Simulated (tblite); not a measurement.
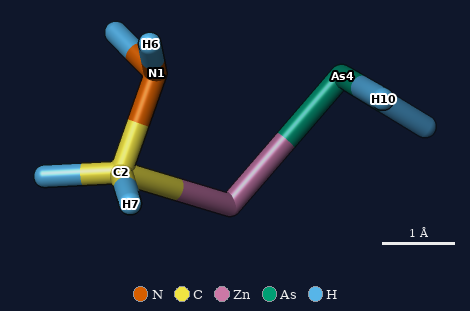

*The input geometry (stick view, seen at a tilt; atoms are numbered from 1 in the order of the input). Sticks mark near contacts.*

Frequency calculation of CH₆AsNZn

System: CH₆AsNZn, SMILES N[CH2][Zn][AsH2].
Method: GFN2-xTB, R-SCC (tblite 0.8.0).

The geometry was optimised with GFN2-xTB.

Log:
```
E = -10.98395176 Eh, max gradient 2.23e-05 Eh/bohr
mode   frequency/cm^-1   IR/(km/mol)
   1          70.98          0.101
   2          83.81          3.697
   3         164.48          2.421
   4         189.25          2.715
   5         222.47         12.729
   6         258.65         54.609
   7         422.71        113.634
   8         455.72         24.105
   9         512.98         12.481
  10         518.00         63.182
  11         952.19         28.509
  12        1009.51         15.158
  13        1016.14        166.854
  14        1069.17         26.512
  15        1143.85        120.990
  16        1268.78          8.756
  17        1468.87          7.344
  18        1546.71         21.104
  19        1829.19        828.662
  20        1902.08        644.128
  21        2913.81        133.222
  22        2962.47         70.978
  23        3354.18         11.480
  24        3386.45          7.257
imaginary modes: 0, zero-point energy 0.065435 Eh = 41.0608 kcal/mol
```

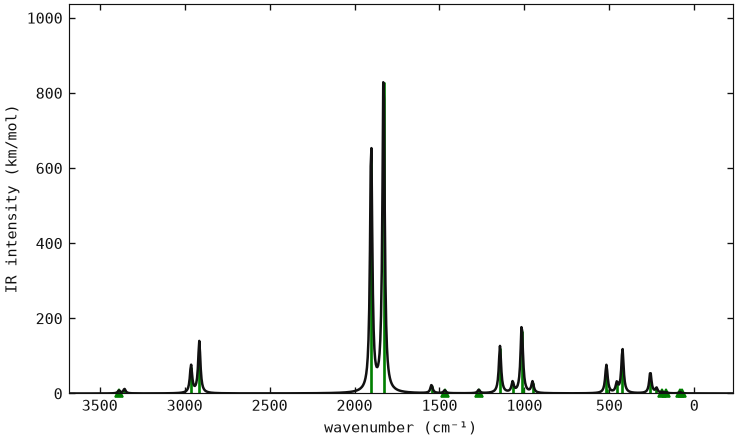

*Harmonic infrared spectrum, unscaled: sticks (degenerate modes added up, dark ones marked on the axis) with a Lorentzian envelope of 16 cm⁻¹ full width, scaled to the tallest stick.*

24 modes from 71 to 3386 cm⁻¹, none imaginary. The strongest line is at 1829 cm⁻¹ (829 km/mol).

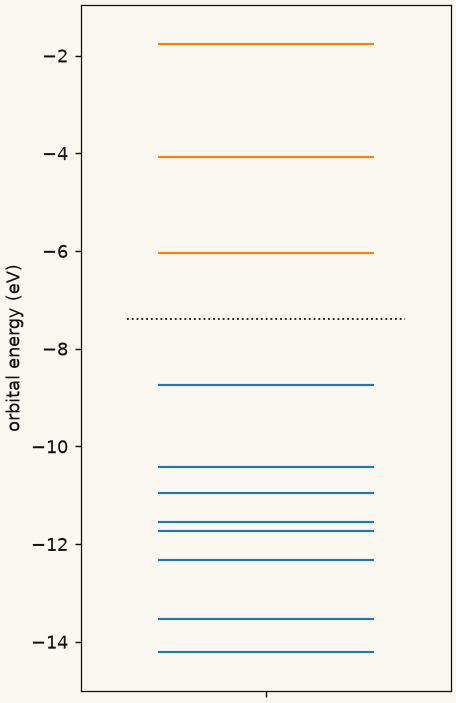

*Orbital energies near the frontier; the dotted line parts filled from empty levels, and levels within 0.02 eV of each other stand side by side.*

Highest filled −8.75 eV, lowest empty −6.05 eV, 2.70 eV apart.

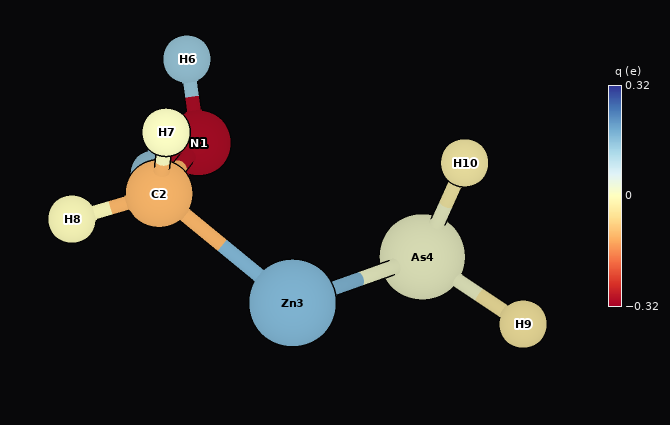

*Mulliken charges, as the colour of each atom (ball-and-stick view, seen at a tilt; atoms are numbered from 1 in the order of the input).*

By element: N −0.30, C −0.11, Zn +0.17, As +0.02 and H −0.04 to +0.14 e.

This output came from the following input.

The input (run.py):
```python
import json
import numpy as np
from tblite.interface import Calculator
from tblite.interface import symbols_to_numbers
from ase.data import atomic_masses

symbols = list(map(str, np.loadtxt("geom.xyz", skiprows=2, usecols=0, dtype=str, ndmin=1)))
numbers = np.array(symbols_to_numbers(symbols))
positions = np.loadtxt("geom.xyz", skiprows=2, usecols=(1, 2, 3), ndmin=2) / 0.52917721

xtb = Calculator("GFN2-xTB", numbers, positions, charge=0, uhf=0)
xtb.set("verbosity", 0)
xtb.set("accuracy", 0.01)
sp = xtb.singlepoint()
h = 0.005  # bohr
n = positions.size
H, D = np.zeros((n, n)), np.zeros((n, 3))
for a in range(n):
    g, d = [], []
    for sign in (1, -1):
        x = positions.ravel().copy()
        x[a] += sign * h
        xtb.update(x.reshape(-1, 3))
        y = xtb.singlepoint()
        g.append(y.get('gradient').ravel())
        d.append(y.get('dipole'))
    H[a], D[a] = (g[0] - g[1]) / (2 * h), (d[0] - d[1]) / (2 * h)
mass = np.repeat(atomic_masses[numbers], 3)
H = (H + H.T) / 2 / np.sqrt(np.outer(mass, mass))
# project out translations and rotations
com = positions - atomic_masses[numbers] @ positions / atomic_masses[numbers].sum()
T = [np.tile(v, len(numbers)) for v in np.eye(3)] + [np.cross(com, v).ravel() for v in np.eye(3)]
U, sv, _ = np.linalg.svd((np.array(T) * np.sqrt(mass)).T)
Q = U[:, (sv > 1e-3 * sv.max()).sum():]
w, V = np.linalg.eigh(Q.T @ H @ Q)
freq = np.sign(w) * np.sqrt(np.abs(w)) * 5140.487
inten = (((Q @ V).T / np.sqrt(mass)) @ D) ** 2
inten = inten.sum(axis=1) * 974.88
print(f"E = {sp.get('energy'):.8f} Eh, max gradient {np.abs(sp.get('gradient')).max():.2e} Eh/bohr")
print("mode   frequency/cm^-1   IR/(km/mol)")
for i, (v, s) in enumerate(zip(freq, inten), 1):
    print(f"{i:4d} {v:14.2f} {s:14.3f}")
zpe = freq[freq > 0].sum() / 2 / 219474.63
print(f"imaginary modes: {(freq < -10).sum()}, zero-point energy {zpe:.6f} Eh = {zpe * 627.5095:.4f} kcal/mol")
out = {k: np.asarray(sp.get(k)).tolist() for k in ("energy", "gradient", "charges", "dipole", "orbital-energies", "orbital-occupations")}
out.update(symbols=symbols, positions=(positions * 0.529177210903).tolist(), frequencies=freq.tolist(), intensities=inten.tolist(), zpe=zpe)
json.dump(out, open("results.json", "w"))
```

File geom.xyz:
```
10

N     -1.071403    -0.267709    -0.083919
C     -0.235770    -1.482543    -0.100276
Zn     1.421063    -0.277189    -0.424816
As     0.913347     2.077395    -0.233360
H     -1.512366    -0.144478    -0.990469
H     -1.822151    -0.332316     0.597583
H     -0.258698    -1.937584     0.890769
H     -0.604183    -2.222330    -0.815401
H      2.297793     2.670512    -0.097894
H      0.872369     1.916243     1.257782
```

Run as:
```bash
python run.py
```

Key numbers:

```tsv
quantity	value
outcome	converged
total energy	−10.983952 hartree
basis functions	27
largest force	0.001 eV/Å
HOMO	−8.75 eV
LUMO	−6.05 eV
zero-point energy	0.065435 hartree
dipole moment	2.27 D
wavenumbers, lowest and highest	71 and 3386 cm⁻¹
hardware	1 thread of Intel Xeon @ 2.50GHz (Skylake/Cascade Lake), 189 GiB of memory available, shared host
wall time	0.94 s
peak memory	0.067 GiB
```
